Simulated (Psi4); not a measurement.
**SF2 (sulfur difluoride): CAM-B3LYP/6-31G(d) (density fitting with cc-pvtz-jkfit, spherical functions, sweep point 4)**

What is the vertical singlet–triplet gap of SF2 (sulfur difluoride) at CAM-B3LYP/6-31G* (density fitting with cc-pvtz-jkfit, spherical functions, sweep point 4)? 

The calculation is run with Psi4 1.11.

2 further runs of the same task are left out: 2 set aside as unsound or not needed.

### Step 1. The structure to begin with

The species is SF2 (3 atoms), meant as a singlet with charge 0. SMILES: `FSF`. The shape is that of a PBE0-D4/def2-TZVP optimisation.

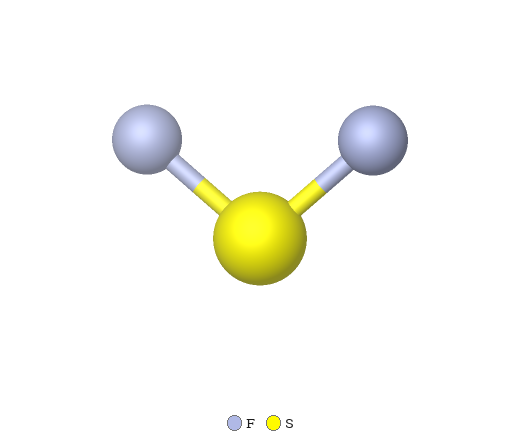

Viewed from a chosen angle; fluorine light blue, sulfur yellow.

### Step 2. A single-point energy at CAM-B3LYP/6-31G(d) (density fitting with cc-pvtz-jkfit, spherical functions, sweep point 4)

File job.dat:

```
memory 1600 MB

molecule mol {
  0 1
  F      0.440140     1.116450     0.365400
  S     -0.601990     0.126530    -0.315250
  F      0.161840    -1.242970    -0.050150
  symmetry c1
}

set {
  basis                6-31G*
  reference            rks
  puream               true
  scf_type             df
  dft_radial_points    99
  dft_spherical_points 590
  df_basis_scf         cc-pvtz-jkfit
}

result, w = energy("cam-b3lyp", return_wfn=True)
```

Command:

```
$ psi4 -n 1 job.dat job.out
```

job.out (excerpt; [...] marks lines left out):

```text
[...]
  Running in c1 symmetry.
[...]
  Nuclear repulsion =  113.601141047721853
[...]
  Multiplicity = 1
[...]
  Nalpha       = 17
  Nbeta        = 17
[...]
    Number of basis functions: 46
[...]
   @DF-RKS iter   1:  -597.70123191914286   -2.08963e-01   7.61520e-03 ADIIS/DIIS
[...]
   @DF-RKS iter   7:  -597.74312648677426   -1.05500e-08   4.34094e-07 DIIS
[...]
    Orbital Energies [Eh]
    ---------------------
    Doubly Occupied:
       1A    -89.078199     2A    -24.801581     3A    -24.801554
       4A     -8.138475     5A     -6.108135     6A     -6.103317
       7A     -6.088017     8A     -1.337473     9A     -1.293381
      10A     -0.808444    11A     -0.624335    12A     -0.585370
      13A     -0.568321    14A     -0.515820    15A     -0.500154
      16A     -0.483290    17A     -0.305527
[...]
  @DF-RKS Final Energy:  -597.74312648677426
   => Energetics <=
    Nuclear Repulsion Energy =            113.6011410477218533
    One-Electron Energy =               -1054.0420487201799915
    Two-Electron Energy =                 377.9785125337616023
    DFT Exchange-Correlation Energy =     -35.2807313480778149
    Empirical Dispersion Energy =           0.0000000000000000
    VV10 Nonlocal Energy =                  0.0000000000000000
    Total Energy =                       -597.7431264867743721
[...]
 Multipole Moments:
 ------------------------------------------------------------------------------------
     Multipole            Electronic (a.u.)      Nuclear  (a.u.)        Total (a.u.)
 ------------------------------------------------------------------------------------
 L = 1.  Multiply by 2.5417464519 to convert [e a0] to [Debye]
 Dipole X            :          0.4295118           -0.8932284           -0.4637166
 Dipole Y            :         -0.0803744            0.1671378            0.0867634
 Dipole Z            :         -0.0000000            0.0000000           -0.0000000
 Magnitude           :                                                    0.4717637
[...]
```

Run time: 5.7 s. Hardware: 1 thread of Intel Xeon at 2.70GHz, shared host; peak memory 0.42 GiB.

### Step 3. The triplet, same level

File job.in:

```
memory 1600 mb

molecule {
  0 3
  F      0.440140     1.116450     0.365400
  S     -0.601990     0.126530    -0.315250
  F      0.161840    -1.242970    -0.050150
  units angstrom
  symmetry c1
}

set basis 6-31G*
set reference uks
set puream true
set scf_type df
set dft_radial_points 99
set dft_spherical_points 590
set df_basis_scf cc-pvtz-jkfit
set maxiter 100

energy_value, wavefunction = energy('cam-b3lyp', return_wfn=True)
print_variables()
```

Command:

```
$ psi4 -n 1 job.in job.out
```

job.out (excerpt; [...] marks lines left out):

```text
[...]
  Running in c1 symmetry.
[...]
  Nuclear repulsion =  113.601141047721853
[...]
  Multiplicity = 3
[...]
  Nalpha       = 18
  Nbeta        = 16
[...]
    Number of basis functions: 46
[...]
   @DF-UKS iter   1:  -597.58941095711646   -9.71423e-02   8.12805e-03 ADIIS/DIIS
[...]
   @DF-UKS iter   8:  -597.63976083410682   -4.53497e-08   8.93429e-07 DIIS
[...]
   @S^2 Observed:                2.004805107E+00
[...]
    Orbital Energies [Eh]
    ---------------------
    Alpha Occupied:
       1A    -89.099861     2A    -24.802376     3A    -24.802340
       4A     -8.156445     5A     -6.121630     6A     -6.119689
       7A     -6.118392     8A     -1.348758     9A     -1.302791
      10A     -0.839704    11A     -0.643039    12A     -0.595643
      13A     -0.595220    14A     -0.533016    15A     -0.507929
      16A     -0.503476    17A     -0.358083    18A     -0.202432
    Alpha Virtual:
      19A      0.023806    20A      0.292251    21A      0.350112
      22A      0.375363    23A      0.385081    24A      0.686561
      25A      0.697835    26A      0.705677    27A      0.832331
[...]
  @DF-UKS Final Energy:  -597.63976083410682
   => Energetics <=
    Nuclear Repulsion Energy =            113.6011410477218533
    One-Electron Energy =               -1053.7466999317848604
    Two-Electron Energy =                 377.7908564679655115
    DFT Exchange-Correlation Energy =     -35.2850584180092781
    Empirical Dispersion Energy =           0.0000000000000000
    VV10 Nonlocal Energy =                  0.0000000000000000
    Total Energy =                       -597.6397608341068235
[...]
 Multipole Moments:
 ------------------------------------------------------------------------------------
     Multipole            Electronic (a.u.)      Nuclear  (a.u.)        Total (a.u.)
 ------------------------------------------------------------------------------------
 L = 1.  Multiply by 2.5417464519 to convert [e a0] to [Debye]
 Dipole X            :          0.6262760           -0.8932284           -0.2669525
 Dipole Y            :         -0.1172423            0.1671378            0.0498955
 Dipole Z            :          0.0000000            0.0000000            0.0000000
 Magnitude           :                                                    0.2715754
[...]
```

It took 7.8 s on 1 thread of Intel Xeon at 2.70GHz, shared host; peak memory 0.42 GiB.

### Step 4. Results

At CAM-B3LYP/6-31G* (density fitting with cc-pvtz-jkfit, spherical functions, sweep point 4):

| quantity | value |
| --- | --- |
| singlet: total energy | -597.74313 Eh |
| singlet: dipole moment | 1.20 D |
| singlet: HOMO energy | -8.31 eV |
| singlet: LUMO energy | 0.03 eV |
| singlet: HOMO–LUMO gap | 8.34 eV |
| triplet: total energy | -597.63976 Eh |
| triplet: dipole moment | 0.69 D |
| triplet: HOMO energy (highest over α and β) | -5.51 eV |
| triplet: LUMO energy (lowest over α and β) | -2.80 eV |
| triplet: ⟨S²⟩ | 2.005 |
| vertical energy of the triplet above the singlet | 2.813 eV |

In words: At this shape the triplet lies 2.81 eV (271 kJ/mol) above the singlet.
